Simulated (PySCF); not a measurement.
# Run report: COS (charge +1), single-point calculation

The run: single-point calculation of COS, charge +1, multiplicity 2. Method and program: CASSCF/6-31G*, ROHF (PySCF 2.14.0).

The geometry is that of the parent species in another charge or spin state. The geometry comes from this level: GFN2-xTB. Figures and captions count atoms from 1; the log counts them from 0 in places.

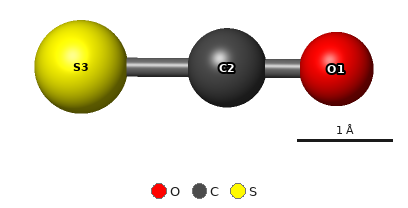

*The structure as given in the input (ball-and-stick view, seen on its broad side; atoms are numbered from 1 in the order of the input).*

**The input (calc.py)**
```python
import numpy
from pyscf import gto, scf, mp, mcscf

mol = gto.M(
    atom='''
O      0.917690     0.682680     0.579560
C      0.092740     0.066300     0.058350
S     -1.010430    -0.748980    -0.637910
''',
    spin=1,
    basis='6-31g*',
    verbose=4,
    charge=1,
    max_memory=1860,
)

hf = mol.ROHF()
hf.conv_tol = 1e-10
hf.kernel()
if not hf.converged:
    hf = hf.newton().run(hf.mo_coeff, hf.mo_occ)

pt = mp.MP2(scf.addons.convert_to_uhf(hf)).run()
noons, natorbs = mcscf.addons.make_natural_orbitals(pt)
print('natural occupations', numpy.round(noons[:40], 4))
cas = mcscf.CASSCF(hf, 10, 9)
cas.fix_spin_(ss=0.75)
cas.natorb = True
cas.kernel(natorbs)
energy = cas.e_tot
print('E = %.10f Eh' % energy)
```

Machine: 1 thread of Arm Neoverse V1, 24 GiB of memory available, shared host.

Launch command:
```bash
OMP_NUM_THREADS=1 python calc.py
```

**Output**
```
PySCF version 2.14.0

[INPUT] num. atoms = 3
[INPUT] num. electrons = 29
[INPUT] charge = 1
[INPUT] spin (= nelec alpha-beta = 2S) = 1
[INPUT] symmetry False subgroup None
[INPUT] Mole.unit = angstrom
[INPUT] Symbol           X                Y                Z      unit          X                Y                Z       unit  Magmom
[INPUT]  1 O      0.917690000000   0.682680000000   0.579560000000 AA    1.734182767252   1.290078230718   1.095209672753 Bohr   0.0
[INPUT]  2 C      0.092740000000   0.066300000000   0.058350000000 AA    0.175253200792   0.125288842059   0.110265519368 Bohr   0.0
[INPUT]  3 S     -1.010430000000  -0.748980000000  -0.637910000000 AA   -1.909435968044  -1.415367072777  -1.205475192121 Bohr   0.0

nuclear repulsion = 80.187879661178
number of shells = 20
number of NR pGTOs = 105
number of NR cGTOs = 46
basis = 6-31g*
ecp = {}

******** <class 'pyscf.scf.rohf.ROHF'> ********
method = ROHF
initial guess = minao
damping factor = 0
level_shift factor = 0
DIIS = <class 'pyscf.scf.diis.CDIIS'>
diis_start_cycle = 1
diis_space = 8
diis_damp = 0
SCF conv_tol = 1e-10
SCF conv_tol_grad = None
SCF max_cycles = 50
direct_scf = True
direct_scf_tol = 1e-13
num. doubly occ = 14  num. singly occ = 1
Set gradient conv threshold to 1e-05
init E= -510.826127848276
  HOMO = -0.345341859402307  LUMO = 0.0666172076706562  gap/eV = 11.20998
cycle= 1 E= -509.707481410124  delta_E= 1.12  |g|= 0.747  |ddm|= 1.53
  HOMO = -0.658875665012142  LUMO = -0.253140445074846  gap/eV = 11.04062
cycle= 2 E= -509.772991077322  delta_E= -0.0655  |g|= 0.678  |ddm|= 0.713
  HOMO = -0.590146249099163  LUMO = -0.185260069496599  gap/eV = 11.01751
cycle= 3 E= -509.865626276354  delta_E= -0.0926  |g|= 0.111  |ddm|= 0.314
  HOMO = -0.569374533169323  LUMO = -0.151914189893805  gap/eV = 11.35967
cycle= 4 E= -509.869145972691  delta_E= -0.00352  |g|= 0.0329  |ddm|= 0.0862
  HOMO = -0.561291980658909  LUMO = -0.15348044487504  gap/eV = 11.09712
cycle= 5 E= -509.869745937267  delta_E= -0.0006  |g|= 0.00914  |ddm|= 0.0403
  HOMO = -0.563901939016101  LUMO = -0.15403803220522  gap/eV = 11.15296
cycle= 6 E= -509.869852296824  delta_E= -0.000106  |g|= 0.00425  |ddm|= 0.0206
  HOMO = -0.562932454796735  LUMO = -0.154287184590209  gap/eV = 11.11980
cycle= 7 E= -509.869866289596  delta_E= -1.4e-05  |g|= 0.00121  |ddm|= 0.00779
  HOMO = -0.562786536842314  LUMO = -0.154283718632505  gap/eV = 11.11593
cycle= 8 E= -509.869867826591  delta_E= -1.54e-06  |g|= 0.000505  |ddm|= 0.00233
  HOMO = -0.56269848509196  LUMO = -0.154280417609932  gap/eV = 11.11362
cycle= 9 E= -509.869868229396  delta_E= -4.03e-07  |g|= 0.000172  |ddm|= 0.00116
  HOMO = -0.562689541323016  LUMO = -0.154291269576915  gap/eV = 11.11308
cycle= 10 E= -509.869868281917  delta_E= -5.25e-08  |g|= 3.34e-05  |ddm|= 0.000508
  HOMO = -0.562691117435641  LUMO = -0.154291437930894  gap/eV = 11.11312
cycle= 11 E= -509.869868283179  delta_E= -1.26e-09  |g|= 6.91e-06  |ddm|= 9.8e-05
  HOMO = -0.5626915962766  LUMO = -0.154291787210289  gap/eV = 11.11312
cycle= 12 E= -509.869868283198  delta_E= -1.83e-11  |g|= 1.86e-06  |ddm|= 9.1e-06
  HOMO = -0.562691378093874  LUMO = -0.154291516238694  gap/eV = 11.11313
```

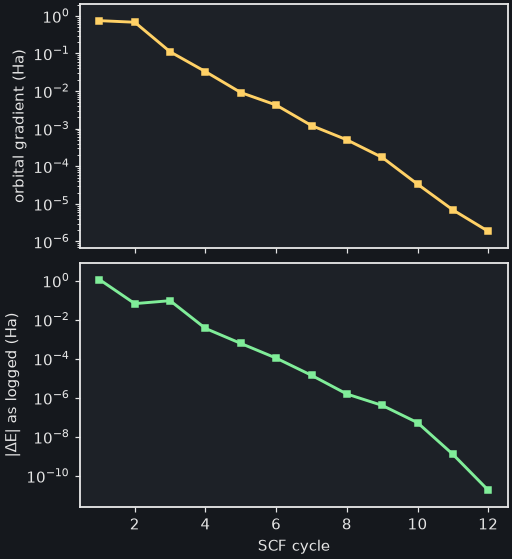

*Convergence of the self-consistent field: orbital gradient and size of the energy change against the SCF cycle.*

The residual falls at every step.

```
Extra cycle  E= -509.869868283199  delta_E= -1.71e-12  |g|= 1.54e-06  |ddm|= 1.86e-06
converged SCF energy = -509.869868283199

******** <class 'pyscf.mp.ump2.UMP2'> ********
nocc = (np.int64(15), np.int64(14)), nmo = (46, 46)
E(UMP2) = -510.281055058882  E_corr = -0.411186775682331
E(SCS-UMP2) = -510.265557254023  E_corr = -0.39568897082352
E_corr(same-spin) = -0.112771338456089
E_corr(oppo-spin) = -0.298415437226242
natural occupations [2.0000e+00 1.9999e+00 1.9999e+00 1.9998e+00 1.9998e+00 1.9997e+00
 1.9997e+00 1.9866e+00 1.9819e+00 1.9651e+00 1.9588e+00 1.9577e+00
 1.9396e+00 1.9319e+00 9.9530e-01 6.7200e-02 5.9600e-02 3.1500e-02
 2.1400e-02 1.1200e-02 9.7000e-03 8.3000e-03 7.8000e-03 7.5000e-03
 6.8000e-03 6.3000e-03 6.0000e-03 5.3000e-03 4.3000e-03 4.3000e-03
 4.1000e-03 3.7000e-03 3.3000e-03 3.2000e-03 2.9000e-03 2.2000e-03
 1.4000e-03 1.3000e-03 1.0000e-03 1.0000e-03]

******** <class 'pyscf.mcscf.mc1step.CASSCF'> ********
CAS (5e+4e, 10o), ncore = 10, nvir = 26
max_cycle_macro = 50
max_cycle_micro = 4
conv_tol = 1e-07
conv_tol_grad = None
orbital rotation max_stepsize = 0.02
orbital rotation threshold for CI restart = 0.01
augmented hessian ah_max_cycle = 30
augmented hessian ah_conv_tol = 1e-12
augmented hessian ah_linear dependence = 1e-14
augmented hessian ah_level shift = 1e-08
augmented hessian ah_start_tol = 2.5
augmented hessian ah_start_cycle = 3
augmented hessian ah_grad_trust_region = 3
kf_trust_region = 3
kf_interval = 4
ci_response_space = 4
ci_grad_trust_region = 3
with_dep4 0
natorb = True
canonicalization = True
sorting_mo_energy = False
ao2mo_level = 2
internal_rotation = False
******** <class 'pyscf.fci.addons.SpinPenaltyFCISolver'> ********
max. cycles = 50
conv_tol = 1e-08
davidson only = True
linear dependence = 1e-12
level shift = 0.001
max iter space = 12
nroots = 1
pspace_size = 400
spin = None
CASCI E = -510.007014720179  S^2 = 0.7500000
Set conv_tol_grad to 0.000316228
macro iter   1 ( 21 JK    4 micro), CASSCF E = -510.017462839125  dE = -1.04481189e-02  S^2 = 0.7500000
               |grad[o]|=0.0836  |grad[c]|=0.0315  |ddm|=0.0208  |maxRot[o]|=0.264
macro iter   2 ( 21 JK    4 micro), CASSCF E = -510.021358260567  dE = -3.89542144e-03  S^2 = 0.7500000
               |grad[o]|=0.0243  |grad[c]|=0.0322  |ddm|=0.0093  |maxRot[o]|=0.266
macro iter   3 ( 21 JK    4 micro), CASSCF E = -510.024891308880  dE = -3.53304831e-03  S^2 = 0.7500000
               |grad[o]|=0.0155  |grad[c]|=0.042  |ddm|=0.0174  |maxRot[o]|=0.211
macro iter   4 ( 21 JK    4 micro), CASSCF E = -510.026446511646  dE = -1.55520277e-03  S^2 = 0.7500000
               |grad[o]|=0.0246  |grad[c]|=0.0112  |ddm|=0.00769  |maxRot[o]|=0.312
macro iter   5 ( 15 JK    4 micro), CASSCF E = -510.026634591111  dE = -1.88079465e-04  S^2 = 0.7500000
               |grad[o]|=0.00373  |grad[c]|=0.00219  |ddm|=0.0025  |maxRot[o]|=0.0594
macro iter   6 ( 14 JK    4 micro), CASSCF E = -510.026647025567  dE = -1.24344558e-05  S^2 = 0.7500000
               |grad[o]|=0.00154  |grad[c]|=0.000335  |ddm|=0.000494  |maxRot[o]|=0.0161
macro iter   7 (  7 JK    2 micro), CASSCF E = -510.026647210832  dE = -1.85264867e-07  S^2 = 0.7500000
               |grad[o]|=0.000166  |grad[c]|=7.41e-05  |ddm|=5.2e-05  |maxRot[o]|=0.00192
macro iter   8 (  1 JK    1 micro), CASSCF E = -510.026647210928  dE = -9.56106305e-11  S^2 = 0.7500000
               |grad[o]|=2.1e-05  |grad[c]|=1.79e-05  |ddm|=    0  |maxRot[o]|=    0
1-step CASSCF converged in   8 macro (121 JK  27 micro) steps
CASSCF canonicalization
Natural occ [1.97754626 1.97323547 1.94844114 1.93389653 1.00584908 0.06491568
 0.06056258 0.02270535 0.00694214 0.00590578]
Natural orbital (expansion on meta-Lowdin AOs) in CAS space
               #1        #2        #3        #4        #5
0 O 1s           0.00413   0.00000  -0.00000   0.00000  -0.00000
0 O 2s          -0.09641  -0.00000   0.00000   0.00007  -0.00027
0 O 3s           0.05901   0.00000  -0.00000  -0.00001  -0.00007
0 O 2px          0.57656  -0.10950  -0.41550  -0.36789   0.19564
0 O 2py          0.43001  -0.01563  -0.05930   0.62799  -0.33255
0 O 2pz          0.36421   0.19180   0.72777  -0.15886   0.08459
0 O 3px         -0.04184   0.02176   0.01174   0.02340   0.00118
0 O 3py         -0.03127   0.00311   0.00167  -0.03991  -0.00201
0 O 3pz         -0.02643  -0.03812  -0.02055   0.01011   0.00051
0 O 3dxy        -0.05142   0.00511   0.01574  -0.01623   0.00726
0 O 3dyz        -0.03251  -0.00699  -0.02155  -0.01278   0.00573
0 O 3dz^2        0.01519  -0.01100  -0.03389   0.00801  -0.00360
0 O 3dxz        -0.04363  -0.00643  -0.01980   0.01799  -0.00813
0 O 3dx2-y2     -0.01522   0.00513   0.01580   0.03848  -0.01733
1 C 1s           0.00282   0.00000  -0.00000  -0.00001   0.00000
1 C 2s          -0.30026   0.00000  -0.00000  -0.00139  -0.00001
1 C 3s           0.07191  -0.00000   0.00000   0.00011   0.00003
1 C 2px         -0.33208  -0.27544  -0.14738  -0.30824  -0.07944
1 C 2py         -0.24823  -0.03931  -0.02103   0.52651   0.13651
1 C 2pz         -0.20982   0.48245   0.25814  -0.13308  -0.03423
1 C 3px          0.07166   0.01567   0.01959   0.02409   0.00028
1 C 3py          0.05352   0.00224   0.00280  -0.04099  -0.00015
1 C 3pz          0.04527  -0.02745  -0.03432   0.01042   0.00015
1 C 3dxy        -0.01613   0.00861  -0.01857   0.00797  -0.01779
1 C 3dyz        -0.01037  -0.01175   0.02541   0.00631  -0.01395
1 C 3dz^2        0.00550  -0.01879   0.04006  -0.00403   0.00862
1 C 3dxz        -0.01448  -0.01100   0.02341  -0.00899   0.01948
1 C 3dx2-y2     -0.00442   0.00879  -0.01868  -0.01925   0.04160
2 S 1s          -0.00007  -0.00000   0.00000  -0.00000  -0.00000
2 S 2s           0.00012  -0.00000   0.00000   0.00000  -0.00000
2 S 3s          -0.01867  -0.00000   0.00000  -0.00031  -0.00006
2 S 4s          -0.01101  -0.00000   0.00000  -0.00004  -0.00005
2 S 2px          0.00045  -0.00236   0.00013   0.00173   0.00347
2 S 2py          0.00035  -0.00034   0.00002  -0.00298  -0.00598
2 S 2pz          0.00029   0.00413  -0.00023   0.00075   0.00149
2 S 3px          0.05193  -0.39189   0.21943  -0.10441  -0.44046
2 S 3py          0.03786  -0.05593   0.03132   0.17990   0.75930
2 S 3pz          0.03273   0.68642  -0.38434  -0.04495  -0.18960
2 S 4px         -0.00331   0.03472  -0.00545   0.01823   0.03537
2 S 4py         -0.00224   0.00496  -0.00078  -0.03140  -0.06109
2 S 4pz         -0.00207  -0.06082   0.00955   0.00785   0.01522
2 S 3dxy         0.00753  -0.01979   0.00551   0.01065   0.01881
2 S 3dyz         0.00456   0.02703  -0.00752   0.00833   0.01470
2 S 3dz^2       -0.00137   0.04298  -0.01199  -0.00512  -0.00900
2 S 3dxz         0.00544   0.02515  -0.00702  -0.01150  -0.02024
2 S 3dx2-y2      0.00260  -0.02008   0.00560  -0.02463  -0.04335
               #6        #7        #8        #9        #10
0 O 1s          -0.00000   0.00000  -0.00130   0.00025   0.00000
0 O 2s           0.00000  -0.00029   0.37365  -0.08204  -0.00000
0 O 3s           0.00000  -0.00014   0.15272  -0.03744  -0.00000
0 O 2px         -0.23325  -0.25324  -0.32381   0.03815  -0.01227
0 O 2py         -0.03329   0.43284  -0.24156   0.02872  -0.00175
0 O 2pz          0.40855  -0.10931  -0.20455   0.02412   0.02150
0 O 3px          0.09257   0.10860   0.17841  -0.01846  -0.32737
0 O 3py          0.01321  -0.18550   0.13253  -0.01417  -0.04672
0 O 3pz         -0.16214   0.04689   0.11266  -0.01169   0.57340
0 O 3dxy        -0.00039  -0.00001   0.00004   0.01681   0.05075
0 O 3dyz         0.00054   0.00001  -0.00005   0.01097  -0.06953
0 O 3dz^2        0.00080  -0.00005   0.00034  -0.00647  -0.10912
0 O 3dxz         0.00046  -0.00009  -0.00040   0.01611  -0.06372
0 O 3dx2-y2     -0.00037  -0.00019   0.00012   0.00452   0.05083
1 C 1s           0.00000   0.00000   0.00016   0.00005  -0.00000
1 C 2s          -0.00000   0.00185  -0.57755  -0.21408  -0.00000
1 C 3s           0.00000  -0.00032   0.10055  -0.06330  -0.00000
1 C 2px          0.37644   0.36887  -0.31193   0.19308   0.02430
1 C 2py          0.05373  -0.62974  -0.23433   0.14315   0.00347
1 C 2pz         -0.65935   0.15928  -0.19718   0.12190  -0.04256
1 C 3px          0.01147  -0.00948   0.09445  -0.06612   0.07778
1 C 3py          0.00164   0.01646   0.07025  -0.04911   0.01110
1 C 3pz         -0.02008  -0.00407   0.05965  -0.04175  -0.13623
1 C 3dxy         0.00576  -0.01860  -0.01140  -0.01241  -0.14851
1 C 3dyz        -0.00792  -0.01463  -0.00835  -0.01966   0.20312
1 C 3dz^2       -0.01226   0.00914   0.00845   0.05648   0.32109
1 C 3dxz        -0.00714   0.02048  -0.01578  -0.07590   0.18772
1 C 3dx2-y2      0.00569   0.04386  -0.00169   0.01158  -0.14982
2 S 1s           0.00000   0.00000  -0.00004   0.00016   0.00000
2 S 2s          -0.00000  -0.00000  -0.00033  -0.00066  -0.00000
2 S 3s           0.00000   0.00034   0.00250   0.21066   0.00000
2 S 4s           0.00000   0.00003   0.00586   0.07694   0.00000
2 S 2px          0.00079   0.00095  -0.00071  -0.00146   0.00016
2 S 2py          0.00011  -0.00162  -0.00053  -0.00108   0.00002
2 S 2pz         -0.00138   0.00041  -0.00045  -0.00092  -0.00029
2 S 3px         -0.19448  -0.17522   0.08942   0.32384  -0.04256
2 S 3py         -0.02776   0.30053   0.06710   0.23898  -0.00607
2 S 3pz          0.34063  -0.07555   0.05652   0.20436   0.07454
2 S 4px          0.02255   0.00370   0.00237   0.04351   0.12377
2 S 4py          0.00322  -0.00652   0.00191   0.03220   0.01766
2 S 4pz         -0.03950   0.00158   0.00151   0.02747  -0.21678
2 S 3dxy         0.02347  -0.00114   0.02541   0.09323   0.14468
2 S 3dyz        -0.03207  -0.00088   0.01008  -0.05635  -0.19761
2 S 3dz^2       -0.05092   0.00049   0.01918   0.48704  -0.31416
2 S 3dxz        -0.02979   0.00120  -0.01112  -0.55484  -0.18383
2 S 3dx2-y2      0.02378   0.00251   0.01565   0.17981   0.14677
<CAS-nat-orb|mo-hf>  11     8       -0.60479422
<CAS-nat-orb|mo-hf>  11     10       0.70591767
<CAS-nat-orb|mo-hf>  12     11       0.71258220
<CAS-nat-orb|mo-hf>  12     14       0.70124820
<CAS-nat-orb|mo-hf>  13     11       0.70085889
<CAS-nat-orb|mo-hf>  13     14      -0.71280155
<CAS-nat-orb|mo-hf>  14     13       0.99644486
<CAS-nat-orb|mo-hf>  15     15       0.99600169
<CAS-nat-orb|mo-hf>  16     16      -0.94114522
<CAS-nat-orb|mo-hf>  17     17      -0.91347684
<CAS-nat-orb|mo-hf>  18     26      -0.51736139
<CAS-nat-orb|mo-hf>  18     35      -0.40314472
<CAS-nat-orb|mo-hf>  19     18      -0.60670710
<CAS-nat-orb|mo-hf>  19     28       0.70878895
<CAS-nat-orb|mo-hf>  20     30      -0.73776600
<CAS-nat-orb|mo-hf>  20     33       0.44096172
CASSCF energy = -510.026647210928
CASCI E = -510.026647210928  E(CI) = -24.0187269833600  S^2 = 0.7500000
E = -510.0266472109 Eh
```

**Summary**

- outcome: converged
- total energy: −510.026647 hartree
- SCF energy: −509.869868 hartree
- CASSCF energy: −510.026647 hartree
- correlation energy: −0.156779 hartree
- basis functions: 46
- ⟨S²⟩: 0.750
- wall time: 14 s
- peak memory: 0.15 GiB

**Notes**

The record of the run, not the program, notes: dipole of an ion depends on the origin.
